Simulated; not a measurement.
# SrO: stackings

Aim: for SrO, find how other stackings of the layers compare in energy and gap. The parent is relaxed first.

Program: an electronic-structure code. Level of theory: DFT PBEsol, scalar-relativistic, plane waves, PAW. These are calculated values, not measurements.

## Step 1: The system as given

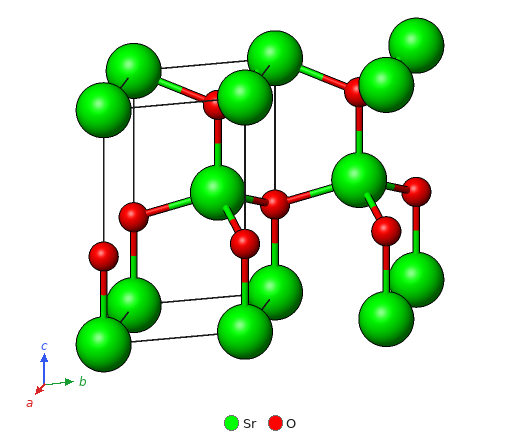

Start, viewed slightly off an axis; strontium green, oxygen red. 1×2×1 cells are drawn. Atoms on the faces are drawn again on the opposite ones.

Coordinates:

```
CELL_PARAMETERS angstrom
3.86444 0.00000 0.00000
-1.93222 3.34671 0.00000
0.00000 0.00000 6.31061
ATOMIC_POSITIONS crystal
Sr 0.00000 0.00000 0.00000
O 0.00000 0.00000 0.37500
Sr 0.33333 0.66667 0.50000
O 0.33333 0.66667 0.87500
```

This is a trial structure built by rule; it need not be a known or stable form of this composition.

## Step 2: Quick check of gap, pressure and forces

The input, input.yaml:

```yaml
crystal:
  lattice:
    - [3.864445, 0.0, 0.0]
    - [-1.932223, 3.346708, 0.0]
    - [0.0, 0.0, 6.310612]
  atoms:
    - { symbol: Sr, position: [0.0, 0.0, 0.0] }
    - { symbol: O, position: [0.0, 0.0, 0.375] }
    - { symbol: Sr, position: [0.33333333, 0.66666667, 0.5] }
    - { symbol: O, position: [0.33333333, 0.66666667, 0.875] }
basis:
  ecutwfc: 420
kpoints:
  mp_grid: { grid: [6, 6, 4] }
hamiltonian:
  xc: pbesol
scf:
  occupations: { method: gaussian, width: 0.1 }
output:
  forces: true
  stress: true
  eigenvalues: true
```

The run is started by

```bash
$ dft run input.yaml --threads 1 --pin off --max-ram 2560MiB --backend cpu --events-out ev --progress --plain --runs-dir out
```

The program printed (excerpt; [...] marks lines left out):

```text
[...]
SCF converged after 6 iterations
Free energy (F): -8111.595344 eV
[...]
E sigma→0 (E₀):  -8111.595344 eV
Fermi energy:    6.916408 eV
[...]
--- Forces (eV/Å), atoms counted from 1 ---
  atom   1  Sr    -0.00000000    -0.00000000    -0.13616286
  atom   2  O     -0.00000000    -0.00000000     0.13617865
  atom   3  Sr     0.00000000     0.00000000    -0.13616286
  atom   4  O      0.00000000     0.00000000     0.13617865
[...]
--- Stress (GPa, compression-positive) ---
        3.550768      -0.000000       0.000000
       -0.000000       3.550768       0.000000
        0.000000       0.000000       1.509025
  P = ⅓ Tr σ = 2.8702 GPa (28.702 kbar)
--- Band table (eV; the first three rows and the last of 21) ---
  k-point 0: bands = ["-26.1598", "-26.0744", "-10.5259", "-9.1765", "-8.1606", "-8.1606", "-8.0470", "-8.0470", "-8.0333", "-7.0614", "4.6218", "4.6218", "4.6564", "4.8586", "5.0090", "5.0090", "8.2199", "11.3062", "12.5910", "12.5910"]
[...]
```

Wall time 1.2 s (1 thread of AMD EPYC 9R45 (Zen 5), shared host); peak memory 0.37 GiB.

Read-out: pressure 2.9 GPa, largest force 0.14 eV/Å, gap on this mesh 2.61 eV. The gap decides the next run's mesh: 9×9×4 points and a smearing of 0.02 eV.

## Step 3: The relaxation

Edit input.yaml of step 2 so:

```diff
@@ -13,3 +13,3 @@
 kpoints:
-  mp_grid: { grid: [6, 6, 4] }
+  mp_grid: { grid: [9, 9, 4] }
 hamiltonian:
@@ -17,3 +17,3 @@
 scf:
-  occupations: { method: gaussian, width: 0.1 }
+  occupations: { method: gaussian, width: 0.02 }
 output:
@@ -22 +22,6 @@
   eigenvalues: true
+relax:
+  adjacent_minimum: "off"
+  f_tol: 0.005
+  max_steps: 80
+  cell: { stress_tol: 0.05 }
```

The run is started by

```bash
$ dft run input.yaml --threads 1 --pin off --max-ram 2560MiB --backend cpu --events-out ev --progress --plain --runs-dir out
```

The program printed:

```text
Warning: RAYON_NUM_THREADS=1 ignored (pool sized by the plan → 1); use --threads N
Engine: dft, x86_64-unknown-linux-gnu
Pseudopotentials: kind: paw
Pseudopotential: Sr, paw, valence charge 10, recommended cutoff 420 eV (normal), Sr.paw
Pseudopotential: O, paw, valence charge 6, recommended cutoff 420 eV (normal), O.paw
Functional definition: PBEsol
  exchange = pbesol_x
  correlation = pbesol_c
Crystal: 4 atoms, lattice volume = 81.616 Å³
Basis set: ecut = 420 eV, 1617 PW (Γ), exchange–correlation on 54×54×90 points (8 copies of the dense FFT grid, shifted against one another)
Bands: 20, of which v1, the nominal top of the filled ones, is band 16 counted from 1 (15 counted from 0)
Symmetry: 12 space group operations
Space group: P63mc (ITA 186), of the structure as read, at distance tolerance 4.3e-5 Å
k-points: 36 of 324 (time reversal used)
Non-local potential: Sr, projectors of the file, l = 0: 3, l = 1: 2, l = 2: 2
Non-local potential: O, projectors of the file, l = 0: 2, l = 1: 2, l = 2: 1
PAW form: soft (Blöchl's): semilocal exchange-correlation on the pseudo side does not see the compensation charge
PAW frozen core: Sr, regenerated for the run's functional, and the local potential with it (the file was generated under x = pbe(κ = 0.804, μ = 0.2195149727645171), c = pbe(β = 0.06672455060314922))
PAW frozen core: O, regenerated for the run's functional, and the local potential with it (the file was generated under x = pbe(κ = 0.804, μ = 0.2195149727645171), c = pbe(β = 0.06672455060314922))
PAW one-centre angular grid: Sr, 110 points (default); XC on 64 Gauss nodes
PAW one-centre angular grid: O, 110 points (default); XC on 64 Gauss nodes
Initial density: superposition of atomic densities (neutral atoms: chi_scale 0, normalization atom), corrected by the library's trained network
Initial wavefunctions: pseudopotential atomic-orbital guess
Functional: x = pbesol(κ = 0.804, μ = 0.12345679012345678), c = pbesol(β = 0.046)
SCF iter   1: F=—  HF=-8111.618486 eV  |F-HF|=—  |Δ(HF+E_count)|=         —  Δρ=1.20e-2  dr2=1.09e-1  ethr=1.77e-3  ⟨swp⟩=10.5  Hψ=5076  notcnv=0
preconditioner: auto → Resta (q_TF=auto, 2.334 Å⁻¹)  ε∞=3.4  [insulator: Δε(μ)=2.462 eV  Ē_g=13.936 eV  σ=0.020 eV  W_gap=1.00  n_scr=22 (ndim 8)  ℏωp=21.7 eV  f_vac=0.073  D(μ)=0.00/eV (n_scr^D=0)  ε∞_Penn≈3.4]
SCF iter   2: F=—  HF=-8111.599099 eV  |F-HF|=—  |Δ(HF+E_count)|=   1.94e-2  Δρ=5.48e-3  dr2=1.82e-2  ethr=3.39e-4  ⟨swp⟩=2.5  Hψ=1487  notcnv=0
SCF iter   3: F=—  HF=-8111.595207 eV  |F-HF|=—  |Δ(HF+E_count)|=   3.89e-3  Δρ=7.09e-4  dr2=3.53e-4  ethr=5.69e-5  ⟨swp⟩=2.0  Hψ=1085  notcnv=0
SCF iter   4: F=—  HF=-8111.595410 eV  |F-HF|=—  |Δ(HF+E_count)|=   2.03e-4  Δρ=2.06e-4  dr2=1.85e-5  ethr=1.10e-6  ⟨swp⟩=2.4  Hψ=1348  notcnv=0
SCF iter   5: F=—  HF=-8111.595432 eV  |F-HF|=—  |Δ(HF+E_count)|=   2.20e-5  Δρ=5.09e-5  dr2=2.41e-6  ethr=5.77e-8  ⟨swp⟩=2.8  Hψ=1173  notcnv=0
SCF iter   6: F=—  HF=-8111.595433 eV  |F-HF|=—  |Δ(HF+E_count)|=   7.52e-7  Δρ=1.27e-5  dr2=1.66e-7  ethr=7.54e-9  ⟨swp⟩=2.0  Hψ=936  notcnv=0
SCF iter   7: F=-8111.595433 eV  HF=-8111.595433 eV  |F-HF|=4.42e-9  |Δ(HF+E_count)|=   1.08e-7  Δρ=1.43e-6  dr2=2.44e-9  ethr=3.13e-10  ⟨swp⟩=6.9  Hψ=3548  notcnv=0
SCF 1 converged in 7 iterations: F = -8111.595433 eV  dr2 = 2.44e-9
relax step   1: F+E_penalty+E_count = -8111.59543304 eV  Δ(F+E_penalty+E_count) = +0.000e0 eV  max|allowed force component| = 1.362e-1 eV/Å  Δτ_max = 0.0000 Å  P = +2.871 GPa  Ω = 81.616 Å³  (7 SCF iters, dr2 threshold 1.00e-7 eV, accepted)
Crystal: 4 atoms, lattice volume = 86.108 Å³
Basis set: ecut = 420 eV, 1701 PW (Γ), exchange–correlation on 54×54×90 points (8 copies of the dense FFT grid, shifted against one another)
Initial density: handed on by an earlier stage of this run
Initial wavefunctions: those handed on with the density
iter 1 solved again at ethr=7.26e-5 eV; its pass at ethr=3.10e-3 eV (dr2=2.32e-2 eV) is discarded
SCF iter   1: F=—  HF=-8111.644039 eV  |F-HF|=—  |Δ(HF+E_count)|=         —  Δρ=6.38e-3  dr2=2.37e-2  ethr=7.26e-5  ⟨swp⟩=2.2  Hψ=5832  notcnv=0
preconditioner: auto → Resta (q_TF=auto, 2.313 Å⁻¹)  ε∞=3.3  [insulator: Δε(μ)=2.579 eV  Ē_g=13.984 eV  σ=0.020 eV  W_gap=1.00  n_scr=22 (ndim 8)  ℏωp=21.2 eV  f_vac=0.102  D(μ)=0.00/eV (n_scr^D=0)  ε∞_Penn≈3.3]
SCF iter   2: F=—  HF=-8111.642441 eV  |F-HF|=—  |Δ(HF+E_count)|=   1.60e-3  Δρ=3.09e-3  dr2=5.99e-3  ethr=7.26e-5  ⟨swp⟩=2.4  Hψ=1125  notcnv=0
SCF iter   3: F=—  HF=-8111.644445 eV  |F-HF|=—  |Δ(HF+E_count)|=   2.00e-3  Δρ=2.26e-3  dr2=4.25e-3  ethr=1.87e-5  ⟨swp⟩=3.0  Hψ=1360  notcnv=0
SCF iter   4: F=—  HF=-8111.644270 eV  |F-HF|=—  |Δ(HF+E_count)|=   1.75e-4  Δρ=4.29e-4  dr2=1.89e-4  ethr=1.33e-5  ⟨swp⟩=2.0  Hψ=1072  notcnv=0
SCF iter   5: F=—  HF=-8111.644572 eV  |F-HF|=—  |Δ(HF+E_count)|=   3.02e-4  Δρ=1.02e-4  dr2=1.11e-5  ethr=5.91e-7  ⟨swp⟩=2.1  Hψ=1265  notcnv=0
SCF iter   6: F=—  HF=-8111.644584 eV  |F-HF|=—  |Δ(HF+E_count)|=   1.16e-5  Δρ=2.26e-5  dr2=4.70e-7  ethr=3.46e-8  ⟨swp⟩=2.1  Hψ=1162  notcnv=0
SCF iter   7: F=-8111.644584 eV  HF=-8111.644584 eV  |F-HF|=3.15e-8  |Δ(HF+E_count)|=   4.58e-7  Δρ=7.18e-6  dr2=4.93e-8  ethr=1.25e-9  ⟨swp⟩=7.1  Hψ=3578  notcnv=0
SCF 2 converged in 7 iterations: F = -8111.644584 eV  dr2 = 4.93e-8
relax step   2: F+E_penalty+E_count = -8111.64458401 eV  Δ(F+E_penalty+E_count) = -4.915e-2 eV  max|allowed force component| = 6.798e-2 eV/Å  Δτ_max = 0.0370 Å  P = -1.318 GPa  Ω = 86.108 Å³  energy of the carried Pulay correction = -8.276e-3 eV  (7 SCF iters, dr2 threshold 4.00e-7 eV, accepted)
Crystal: 4 atoms, lattice volume = 84.462 Å³
Basis set: ecut = 420 eV, 1641 PW (Γ), exchange–correlation on 54×54×90 points (8 copies of the dense FFT grid, shifted against one another)
iter 1 solved again at ethr=4.14e-5 eV; its pass at ethr=3.10e-3 eV (dr2=1.33e-2 eV) is discarded
SCF iter   1: F=—  HF=-8111.676541 eV  |F-HF|=—  |Δ(HF+E_count)|=         —  Δρ=5.26e-3  dr2=1.45e-2  ethr=4.14e-5  ⟨swp⟩=2.4  Hψ=5690  notcnv=0
preconditioner: auto → Resta (q_TF=auto, 2.321 Å⁻¹)  ε∞=3.3  [insulator: Δε(μ)=2.570 eV  Ē_g=14.038 eV  σ=0.020 eV  W_gap=1.00  n_scr=22 (ndim 8)  ℏωp=21.4 eV  f_vac=0.075  D(μ)=0.00/eV (n_scr^D=0)  ε∞_Penn≈3.3]
SCF iter   2: F=—  HF=-8111.673325 eV  |F-HF|=—  |Δ(HF+E_count)|=   3.22e-3  Δρ=2.57e-3  dr2=3.64e-3  ethr=4.14e-5  ⟨swp⟩=3.0  Hψ=1368  notcnv=0
SCF iter   3: F=—  HF=-8111.673068 eV  |F-HF|=—  |Δ(HF+E_count)|=   2.57e-4  Δρ=1.43e-3  dr2=1.46e-3  ethr=1.14e-5  ⟨swp⟩=2.1  Hψ=1363  notcnv=0
SCF iter   4: F=—  HF=-8111.672824 eV  |F-HF|=—  |Δ(HF+E_count)|=   2.44e-4  Δρ=3.29e-4  dr2=1.04e-4  ethr=4.57e-6  ⟨swp⟩=2.0  Hψ=946  notcnv=0
SCF iter   5: F=—  HF=-8111.672878 eV  |F-HF|=—  |Δ(HF+E_count)|=   5.41e-5  Δρ=6.17e-5  dr2=5.66e-6  ethr=3.24e-7  ⟨swp⟩=2.1  Hψ=969  notcnv=0
SCF iter   6: F=-8111.672884 eV  HF=-8111.672883 eV  |F-HF|=2.32e-7  |Δ(HF+E_count)|=   5.40e-6  Δρ=1.25e-5  dr2=1.70e-7  ethr=1.25e-9  ⟨swp⟩=5.7  Hψ=4055  notcnv=0
SCF 3 converged in 6 iterations: F = -8111.672884 eV  dr2 = 1.70e-7
relax step   3: F+E_penalty+E_count = -8111.67288357 eV  Δ(F+E_penalty+E_count) = -2.830e-2 eV  max|allowed force component| = 4.751e-2 eV/Å  Δτ_max = 0.0361 Å  P = -0.409 GPa  Ω = 84.462 Å³  energy of the carried Pulay correction = -5.295e-3 eV  (6 SCF iters, dr2 threshold 4.00e-7 eV, accepted)
[... from here on, the SCF cycles and remarks between the steps are left out ...]
relax step   4: F+E_penalty+E_count = -8111.70637778 eV  Δ(F+E_penalty+E_count) = -3.349e-2 eV  max|allowed force component| = 1.457e-1 eV/Å  Δτ_max = 0.0625 Å  P = -0.124 GPa  Ω = 82.711 Å³  energy of the carried Pulay correction = -2.058e-3 eV  (7 SCF iters, dr2 threshold 4.00e-7 eV, accepted)
relax step   5: F+E_penalty+E_count = -8111.76168237 eV  Δ(F+E_penalty+E_count) = -5.530e-2 eV  max|allowed force component| = 3.154e-1 eV/Å  Δτ_max = 0.0724 Å  P = -0.218 GPa  Ω = 80.994 Å³  energy of the carried Pulay correction = +1.183e-3 eV  (7 SCF iters, dr2 threshold 4.00e-7 eV, accepted)
relax step   6: F+E_penalty+E_count = -8111.83019385 eV  Δ(F+E_penalty+E_count) = -6.851e-2 eV  max|allowed force component| = 4.080e-1 eV/Å  Δτ_max = 0.0895 Å  P = +0.356 GPa  Ω = 78.907 Å³  energy of the carried Pulay correction = +5.215e-3 eV  (7 SCF iters, dr2 threshold 4.00e-7 eV, accepted)
relax step   7: F+E_penalty+E_count = -8111.78121020 eV  Δ(F+E_penalty+E_count) = +4.898e-2 eV  max|allowed force component| = 6.026e-1 eV/Å  Δτ_max = 0.1987 Å  P = +1.724 GPa  Ω = 77.928 Å³  energy of the carried Pulay correction = +7.142e-3 eV  (7 SCF iters, dr2 threshold 4.00e-7 eV, rejected (line search))
relax step   8: F+E_penalty+E_count = -8111.89122519 eV  Δ(F+E_penalty+E_count) = -6.103e-2 eV  max|allowed force component| = 1.075e-2 eV/Å  Δτ_max = 0.0933 Å  P = +0.199 GPa  Ω = 78.487 Å³  energy of the carried Pulay correction = +6.038e-3 eV  (10 SCF iters, accepted)
relax step   9: F+E_penalty+E_count = -8111.89102817 eV  Δ(F+E_penalty+E_count) = +1.970e-4 eV  max|allowed force component| = 9.039e-4 eV/Å  Δτ_max = 0.0033 Å  P = -0.021 GPa  Ω = 78.685 Å³  energy of the carried Pulay correction = +5.650e-3 eV  (5 SCF iters, dr2 threshold 1.46e-7 eV, accepted)
relax step  10: F+E_penalty+E_count = -8111.93155968 eV  Δ(F+E_penalty+E_count) = -4.053e-2 eV  max|allowed force component| = 9.085e-4 eV/Å  Δτ_max = 0.0000 Å  P = +0.638 GPa  Ω = 78.685 Å³  stress off target by 1.03e0 GPa  SCF on the basis re-selected at this cell (its energy is not comparable with the rows above)  (8 SCF iters)
relax step  11: F+E_penalty+E_count = -8111.93369067 eV  Δ(F+E_penalty+E_count) = -2.131e-3 eV  max|allowed force component| = 3.860e-4 eV/Å  Δτ_max = 0.0004 Å  P = +0.109 GPa  Ω = 79.227 Å³  energy of the carried Pulay correction = -1.081e-3 eV  (5 SCF iters, dr2 threshold 4.00e-7 eV, accepted)
relax step  12: F+E_penalty+E_count = -8111.93353492 eV  Δ(F+E_penalty+E_count) = +1.557e-4 eV  max|allowed force component| = 1.925e-5 eV/Å  Δτ_max = 0.0001 Å  P = +0.001 GPa  Ω = 79.340 Å³  energy of the carried Pulay correction = -1.308e-3 eV  (5 SCF iters, dr2 threshold 6.19e-8 eV, accepted)
relax step  13: F+E_penalty+E_count = -8111.93504098 eV  Δ(F+E_penalty+E_count) = -1.506e-3 eV  max|allowed force component| = 1.957e-5 eV/Å  Δτ_max = 0.0000 Å  P = +0.036 GPa  Ω = 79.340 Å³  stress off target by 5.37e-2 GPa  SCF on the basis re-selected at this cell (its energy is not comparable with the rows above)  (6 SCF iters)
relax step  14: F+E_penalty+E_count = -8111.93497324 eV  Δ(F+E_penalty+E_count) = +6.775e-5 eV  max|allowed force component| = 1.101e-6 eV/Å  Δτ_max = 0.0000 Å  P = +0.001 GPa  Ω = 79.379 Å³  energy of the carried Pulay correction = -7.659e-5 eV  (5 SCF iters, dr2 threshold 7.21e-9 eV, accepted)
iter 1 solved again at ethr=1.15e-6 eV; its pass at ethr=3.10e-3 eV (dr2=3.68e-4 eV) is discarded
SCF iter   1: F=—  HF=-8111.935080 eV  |F-HF|=—  |Δ(HF+E_count)|=         —  Δρ=5.73e-6  dr2=7.55e-9  ethr=1.15e-6  ⟨swp⟩=3.3  Hψ=6735  notcnv=0
eigensolver tolerance schedule: the retry pair's looser diagonalisation over-reported the residual by 48758.39 of it (diagonalisation noise at an unbounded share of the residual, at the tolerance the schedule requests for it); recorded, not acted on — ethr = c·dr2/N_el stays at c = 1.0e-1
preconditioner: auto → Resta (q_TF=auto, 2.345 Å⁻¹)  ε∞=3.4  [insulator: Δε(μ)=2.609 eV  Ē_g=14.378 eV  σ=0.020 eV  W_gap=1.00  n_scr=20 (ndim 8)  ℏωp=22.1 eV  f_vac=0.104  D(μ)=0.00/eV (n_scr^D=0)  ε∞_Penn≈3.4]
SCF iter   2: F=—  HF=-8111.935058 eV  |F-HF|=—  |Δ(HF+E_count)|=   2.13e-5  Δρ=4.41e-6  dr2=6.06e-9  ethr=2.36e-11  ⟨swp⟩=4.3  Hψ=2354  notcnv=0
SCF iter   3: F=—  HF=-8111.935058 eV  |F-HF|=—  |Δ(HF+E_count)|=   1.05e-9  Δρ=2.47e-6  dr2=1.30e-9  ethr=1.89e-11  ⟨swp⟩=2.0  Hψ=931  notcnv=0
SCF iter   4: F=—  HF=-8111.935058 eV  |F-HF|=—  |Δ(HF+E_count)|=   2.20e-9  Δρ=1.00e-6  dr2=3.44e-10  ethr=4.05e-12  ⟨swp⟩=2.8  Hψ=1256  notcnv=0
SCF iter   5: F=-8111.935058 eV  HF=-8111.935058 eV  |F-HF|=3.27e-11  |Δ(HF+E_count)|=  5.99e-10  Δρ=1.26e-7  dr2=2.39e-11  ethr=1.00e-12  ⟨swp⟩=3.1  Hψ=3305  notcnv=0
SCF 15 converged in 5 iterations: F = -8111.935058 eV  dr2 = 2.39e-11
relax step  15: F+E_penalty+E_count = -8111.93505829 eV  Δ(F+E_penalty+E_count) = -8.505e-5 eV  max|allowed force component| = 1.331e-6 eV/Å  Δτ_max = 0.0000 Å  P = +0.002 GPa  Ω = 79.379 Å³  stress off target by 2.39e-3 GPa  SCF on the basis re-selected at this cell (its energy is not comparable with the rows above)  (5 SCF iters)
basis re-selected at this cell: Δ(F+E_penalty+E_count) = -8.505e-5 eV, ΔP = +0.001 GPa vs the last step (what re-selecting the basis moved, of the pressure what is left beyond the Pulay correction that the steps carried, after the strain that the cell walked since its last selection, with what the two solves' SCF thresholds leave and, on support functions, any second-order correction that the steps lacked; it is no measure of the basis error at this ecutwfc). This SCF's stress stands 2.39e-3 GPa from its target on what of the cell is left free (relax.cell.stress_tol is 5.00e-2 GPa) and its largest allowed force component is 1.33e-6 eV/Å (relax.f_tol is 5.00e-3 eV/Å): within both
SCF converged after 5 iterations
Free energy (F): -8111.935058 eV
Harris-Foulkes:  -8111.935058 eV  (|F-HF|=3.27e-11)
Internal energy: -8111.935058 eV  (E = F + TS)
E sigma→0 (E₀):  -8111.935058 eV
Fermi energy:    7.378488 eV
--- Per-component energies (eV) ---
  E_band       = -172.841641
  E_kinetic    = 844.432840
  E_local      = -2072.917215  (includes V_loc(G=0)·N_el)
  E_nonlocal   = 503.615554
  E_hartree    = 610.235943
  E_xc         = -492.617747
  E_vxc        = -514.742111  (∫ρ·V_xc dr)
  E_paw        = -5592.907978  (= ΣΔE_a)
  E_vpaw       = -153.707546  (= ΣTr[D̂ρ^β])
  E_aug_tail   = 0.004817  (compensation charges beyond the density's cutoff)
  E_ewald      = -1912.120542
  E_core_change = 0.339271  (= ΣΔE_core)
  E_smearing   = -0.000000  (= −TS)
  E_closure    = 0.000000  (closes the sum)
  Σ components = -8111.935058   (vs F -8111.935058, Δ=0.00e0)
--- Forces (eV/Å), atoms counted from 1 ---
  atom   1  Sr    -0.00000000     0.00000000     0.00000148
  atom   2  O     -0.00000000     0.00000000    -0.00000119
  atom   3  Sr     0.00000000    -0.00000000     0.00000148
  atom   4  O      0.00000000    -0.00000000    -0.00000119
  max |Σ_I F_I| component: 5.81e-7 eV/Å
--- Stress (GPa, compression-positive) ---
        0.002389       0.000000      -0.000000
        0.000000       0.002389       0.000000
       -0.000000       0.000000       0.000026
  P = ⅓ Tr σ = 0.0016 GPa (0.016 kbar)
--- Band table (eV; the first three rows and the last of 36) ---
  k-point 0: bands = ["-26.0356", "-25.8449", "-8.8808", "-8.8673", "-8.6653", "-8.2162", "-8.2162", "-7.8864", "-7.8864", "-7.6802", "4.9850", "4.9850", "5.1830", "5.1830", "5.8061", "6.0740", "8.6830", "12.2253", "12.2253", "13.3224"]
  k-point 1: bands = ["-26.0074", "-25.8725", "-9.4556", "-9.2686", "-8.1678", "-8.1678", "-7.9345", "-7.9345", "-7.8274", "-7.2891", "4.9474", "4.9474", "5.0938", "5.0938", "5.3127", "5.3300", "9.2596", "11.9797", "12.8501", "12.8501"]
  k-point 2: bands = ["-25.9396", "-25.9396", "-9.6140", "-9.6140", "-8.0510", "-8.0510", "-8.0510", "-8.0510", "-7.1742", "-7.1742", "4.7945", "4.7945", "4.9593", "4.9593", "4.9593", "4.9593", "10.4052", "10.4052", "14.0542", "14.0542"]
  k-point 35: bands = ["-25.9146", "-25.9146", "-10.3859", "-10.3859", "-8.2440", "-8.2440", "-7.7339", "-7.7339", "-6.4867", "-6.4867", "4.4239", "4.4239", "5.2008", "5.2008", "5.7092", "5.7092", "10.4055", "10.4055", "13.7324", "13.7324"]
--- Relaxed structure (12 steps of the walk, 11 accepted, 3 SCFs on fresh bases) ---
  F+E_penalty+E_count = -8111.93505829 eV   max|allowed force component| = 1.331e-6 eV/Å   (the final SCF, on the basis selected at the relaxed cell)
  cell:  # Å, volume = 79.3788 Å³
    - [4.235404298766616, 3.16385877478766e-7, -4.666141688572876e-17]
    - [-2.117702423381515, 3.6679675598367676, 1.9562049582299644e-17]
    - [-7.619776581506618e-17, -7.106256209934686e-18, 5.109570287380617]
  atoms:
    - { symbol: Sr, position: [2.105032937695407e-17, -2.3129645437902138e-17, -0.06250006111702494] }
    - { symbol: O, position: [4.3712680668573605e-17, -2.3129647392676162e-17, 0.43750006111702494] }
    - { symbol: Sr, position: [0.33333333333333326, 0.6666666666666667, 0.43749993888297506] }
    - { symbol: O, position: [0.3333333333333333, 0.6666666666666667, 0.9375000611170248] }
```

Wall time 32 s (1 thread of AMD EPYC 9R45 (Zen 5), shared host); peak memory 0.42 GiB.

The steps of the relaxation:

```
step  energy from step 1 (eV/cell)  largest force component (eV/Å)  pressure (GPa)  volume (Å³)
   1                        0.0000                          0.1362            2.87        81.62
   2                       -0.0492                          0.0680           -1.32        86.11
   3                       -0.0775                          0.0475           -0.41        84.46
   4                       -0.1109                          0.1457           -0.12        82.71
   5                       -0.1662                          0.3154           -0.22        80.99
   6                       -0.2348                          0.4080            0.36        78.91
   7                       -0.1858                          0.6026            1.72        77.93
   8                       -0.2958                          0.0108            0.20        78.49
   9                       -0.2956                          0.0009           -0.02        78.69
  10                       -0.3361                          0.0009            0.64        78.69
  11                       -0.3383                          0.0004            0.11        79.23
  12                       -0.3381                          0.0000            0.00        79.34
  13                       -0.3396                          0.0000            0.04        79.34
  14                       -0.3395                          0.0000            0.00        79.38
  15                       -0.3396                          0.0000            0.00        79.38
```

Step 1 is the start. Steps 10, 13, 15 each repeat the geometry before them on a plane-wave basis chosen anew, so the energy can jump there without any move. Step 7 was tried and not accepted.

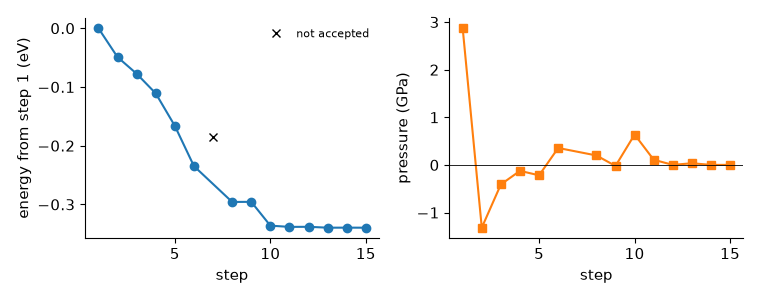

Energy and pressure along the relaxation.

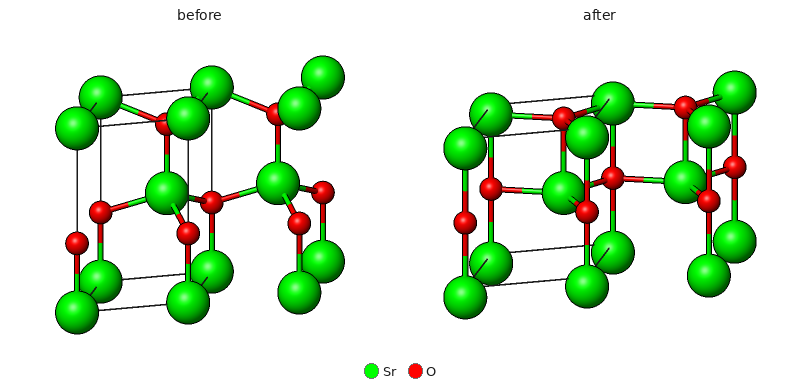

Before and after, at one scale.

|  | before | after | change |
| --- | --- | --- | --- |
| a (Å) | 3.864 | 4.235 | +9.6 % |
| b (Å) | 3.864 | 4.235 | +9.6 % |
| c (Å) | 6.311 | 5.110 | -19.0 % |
| volume (Å³/atom) | 20.40 | 19.84 | -2.7 % |
| shortest distance (Å) | 2.366 | 2.445 | +3.3 % |
| space group (0.01 Å) | P6_3mc | P6_3/mmc | changed |

(Continued in part 2 of 2.)
